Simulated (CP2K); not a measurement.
# AlSiH4OF (SMILES [OH][Al]([F])[SiH3]) at MNDO

Aim: the energy change on altering one bond length of AlSiH4OF at MNDO, from 2 runs. 

The results are computed with CP2K 2026.2.

3 further runs of the same task are left out: 2 that didn't finish, 1 set aside as unsound or not needed.

### 1 The structure to begin with

AlSiH4OF has 8 atoms, charge 0, and is taken as a singlet. SMILES: `[OH][Al]([F])[SiH3]`. Geometry: a GFN2-xTB relaxation, a rough one for these elements and not checked as a minimum. This is one conformer, not always the lowest.

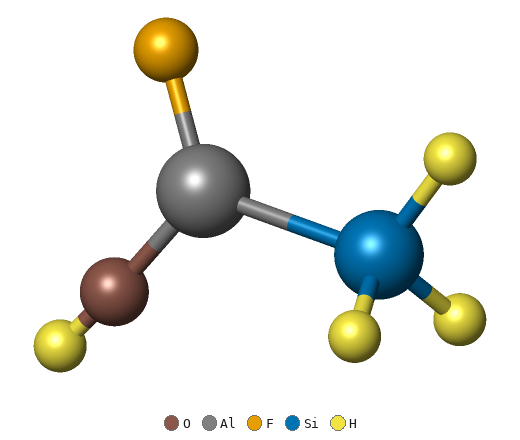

Viewed from a chosen angle; oxygen brown, aluminium grey, fluorine amber, silicon blue, hydrogen yellow.

### 2 Energy and gradient at MNDO

Input file molecule.xyz:

```xyz
8

O      1.651210     1.363470    -0.293840
Al     0.936890     0.128410     0.531570
F      1.769160    -0.532340     1.812880
Si    -1.222260    -0.626730    -0.188560
H      2.108160     2.068180    -0.732500
H     -2.222960     0.455550    -0.216030
H     -1.208480    -1.167710    -1.560200
H     -1.811720    -1.688840     0.646670
```

Input file cp2k_ase.py:

```python
import numpy as np
from ase.io import read
from ase.calculators.cp2k import CP2K

atoms = read("molecule.xyz")
atoms.set_cell([14.3, 13.8, 13.4])
atoms.center()
cp2k_input = """
&FORCE_EVAL
 METHOD QUICKSTEP
 &DFT
  &QS
   METHOD MNDO
   EPS_DEFAULT 1.0E-10
   &SE
    &COULOMB
     CUTOFF [angstrom] 50
     RC_RANGE [angstrom] 0
    &END COULOMB
    &EXCHANGE
     CUTOFF [angstrom] 50
     RC_RANGE [angstrom] 0
    &END EXCHANGE
   &END SE
  &END QS
  &POISSON
   PERIODIC NONE
   POISSON_SOLVER ANALYTIC
  &END POISSON
  &SCF
   SCF_GUESS ATOMIC
   EPS_SCF 1.0E-06
   MAX_SCF 100
   ADDED_MOS 4
   &DIAGONALIZATION
    ALGORITHM STANDARD
   &END DIAGONALIZATION
   &MIXING
    METHOD DIRECT_P_MIXING
    ALPHA 0.4
   &END MIXING
  &END SCF
  &PRINT
   &MOMENTS
    PERIODIC F
    REFERENCE COM
    MAX_MOMENT 1
   &END MOMENTS
   &MO ON
    ENERGIES T
    OCCUPATION_NUMBERS T
    NDIGITS 6
    &EACH
     QS_SCF 0
    &END EACH
    ADD_LAST NUMERIC
   &END MO
   &HIRSHFELD OFF
   &END HIRSHFELD
  &END PRINT
 &END DFT
 &SUBSYS
 &END SUBSYS
&END FORCE_EVAL
"""
calc = CP2K(command="cp2k.psmp -s", label="calc", inp=cp2k_input, basis_set=None, basis_set_file=None, potential_file=None, pseudo_potential=None, xc=None, cutoff=None, max_scf=None, charge=None, uks=False,
            force_eval_method=None, print_level="LOW", poisson_solver=None, stress_tensor=False)
atoms.calc = calc
print("E / eV:", round(atoms.get_potential_energy(), 6))
forces = atoms.get_forces()
print(np.array2string(forces, precision=5, suppress_small=True))
print("largest force / (eV/A): %.4f" % np.linalg.norm(forces, axis=1).max())
```

On the command line:

```bash
$ OMP_NUM_THREADS=1 python cp2k_ase.py
```

Standard output:

```text
E / eV: -996.221275
[[ 0.13565  0.08448  0.00399]
 [ 0.32981 -0.22736  0.42801]
 [-0.79397  1.14568 -1.76299]
 [-1.36743 -0.42022 -0.52644]
 [-0.63774 -1.34163  0.99945]
 [ 1.28655 -1.12014  0.12785]
 [ 0.1974   0.63731  1.57922]
 [ 0.84974  1.24189 -0.84909]]
largest force / (eV/A): 2.2475
```

calc.out:

```text
CP2K| version string:                                       CP2K version 2026.2
 CP2K| Input file name                                                  calc.inp

[... 16 lines left out ...]
 *** WARNING in qs_kind_types.F:2264 :: Information provided in the input ***
[... 5 lines left out ...]
 *** WARNING in qs_kind_types.F:2264 :: Information provided in the input ***
[... 5 lines left out ...]
 *** WARNING in qs_kind_types.F:2264 :: Information provided in the input ***
[... 77 lines left out ...]
  *** SCF run converged in    19 steps ***
[... 9 lines left out ...]
  Heat of formation [kcal/mol]:                              -141.44988294507510
[... 14 lines left out ...]
 SE_DIPOLE| Moment [a.u.]           0.07816762      -0.51005058       0.58666905
[... 1 line left out ...]
 SE_DIPOLE| Derivative [a.u.]       0.00000000       0.00000000       0.00000000
[... 27 lines left out ...]
 -------------------------------------------------------------------------------
```

Run time: 1.2 s. Hardware: 1 thread of Arm Neoverse N1, shared host; peak memory 0.14 GiB.

### 3 The distorted shape

Input file molecule.xyz:

```xyz
8

O      1.851330     1.147036    -0.288347
Al     1.137010    -0.088024     0.537063
F      1.969280    -0.748774     1.818373
Si    -1.022140    -0.843164    -0.183067
H      2.308280     1.851746    -0.727007
H     -2.222960     0.455550    -0.216030
H     -1.008360    -1.384144    -1.554707
H     -1.611600    -1.905274     0.652163
```

Input file job.py:

```python
import numpy as np
from ase.io import read
from ase.calculators.cp2k import CP2K

atoms = read("molecule.xyz")
atoms.set_cell([14.5, 13.8, 13.4])
atoms.center()
inp = """
&FORCE_EVAL
    METHOD QUICKSTEP
    &DFT
        CHARGE 0
        MULTIPLICITY 1
        &QS
            METHOD MNDO
            EPS_DEFAULT 1.0E-10
            &SE
                &COULOMB
                    CUTOFF [angstrom] 50
                    RC_RANGE [angstrom] 0
                &END COULOMB
                &EXCHANGE
                    CUTOFF [angstrom] 50
                    RC_RANGE [angstrom] 0
                &END EXCHANGE
            &END SE
        &END QS
        &POISSON
            PERIODIC NONE
            POISSON_SOLVER ANALYTIC
        &END POISSON
        &SCF
            SCF_GUESS ATOMIC
            EPS_SCF 1.0E-06
            MAX_SCF 100
            ADDED_MOS 4
            &DIAGONALIZATION
                ALGORITHM STANDARD
            &END DIAGONALIZATION
            &MIXING
                METHOD DIRECT_P_MIXING
                ALPHA 0.4
            &END MIXING
        &END SCF
        &PRINT
            &MOMENTS
                PERIODIC F
                REFERENCE COM
                MAX_MOMENT 1
            &END MOMENTS
            &MO ON
                ENERGIES T
                OCCUPATION_NUMBERS T
                NDIGITS 6
                &EACH
                    QS_SCF 0
                &END EACH
                ADD_LAST NUMERIC
            &END MO
            &HIRSHFELD OFF
            &END HIRSHFELD
        &END PRINT
    &END DFT
    &SUBSYS
    &END SUBSYS
&END FORCE_EVAL
"""
cp2k = CP2K(command="cp2k.psmp -s", label="qs", inp=inp, basis_set=None, basis_set_file=None, potential_file=None, pseudo_potential=None, xc=None, cutoff=None, max_scf=None, charge=None, uks=False,
            force_eval_method=None, print_level="LOW", poisson_solver=None, stress_tensor=False)
atoms.calc = cp2k
print("E / eV:", round(atoms.get_potential_energy(), 6))
forces = atoms.get_forces()
print(np.array2string(forces, precision=5, suppress_small=True))
print("largest force / (eV/A): %.4f" % np.linalg.norm(forces, axis=1).max())
```

On the command line:

```bash
$ OMP_NUM_THREADS=1 python job.py
```

Standard output:

```text
E / eV: -995.301679
[[ 0.11883  0.04164  0.02254]
 [ 0.32852 -0.16036  0.41757]
 [-0.81917  1.13669 -1.77661]
 [-2.72505  1.14412 -0.53379]
 [-0.64475 -1.33503  0.99341]
 [ 2.81223 -2.8727   0.1387 ]
 [ 0.12601  0.71159  1.62813]
 [ 0.80337  1.33404 -0.88994]]
largest force / (eV/A): 4.0225
```

qs.out:

```text
CP2K| version string:                                       CP2K version 2026.2
 CP2K| Input file name                                                    qs.inp

[... 16 lines left out ...]
 *** WARNING in qs_kind_types.F:2264 :: Information provided in the input ***
[... 5 lines left out ...]
 *** WARNING in qs_kind_types.F:2264 :: Information provided in the input ***
[... 5 lines left out ...]
 *** WARNING in qs_kind_types.F:2264 :: Information provided in the input ***
[... 75 lines left out ...]
  *** SCF run converged in    17 steps ***
[... 9 lines left out ...]
  Heat of formation [kcal/mol]:                              -120.24348611969521
[... 14 lines left out ...]
 SE_DIPOLE| Moment [a.u.]          -0.11125706      -0.34177628       0.57827820
[... 1 line left out ...]
 SE_DIPOLE| Derivative [a.u.]       0.00000000       0.00000000       0.00000000
[... 27 lines left out ...]
 -------------------------------------------------------------------------------
```

Run time: 1.2 s. Hardware: 1 thread of Arm Neoverse N1, shared host; peak memory 0.14 GiB.

### 4 What came out

Level: MNDO.

| quantity | value |
| --- | --- |
| first shape: total energy | -36.61046 Eh |
| first shape: dipole moment | 1.99 D |
| first shape: HOMO energy | -9.44 eV |
| first shape: LUMO energy | -0.22 eV |
| first shape: HOMO–LUMO gap | 9.22 eV |
| first shape: heat of formation | -141.4 kcal/mol |
| distorted shape: total energy | -36.57667 Eh |
| distorted shape: dipole moment | 1.73 D |
| distorted shape: HOMO energy | -9.43 eV |
| distorted shape: LUMO energy | -0.36 eV |
| distorted shape: HOMO–LUMO gap | 9.07 eV |
| distorted shape: heat of formation | -120.2 kcal/mol |
| energy change with the Si4–H6 bond stretched from 1.474 to 1.769 Å | 0.920 eV |

In words: With the Si4–H6 bond stretched from 1.474 to 1.769 Å the energy rises by 0.92 eV (21.2 kcal/mol). The first shape isn't relaxed at this level, so the change isn't measured from a minimum.
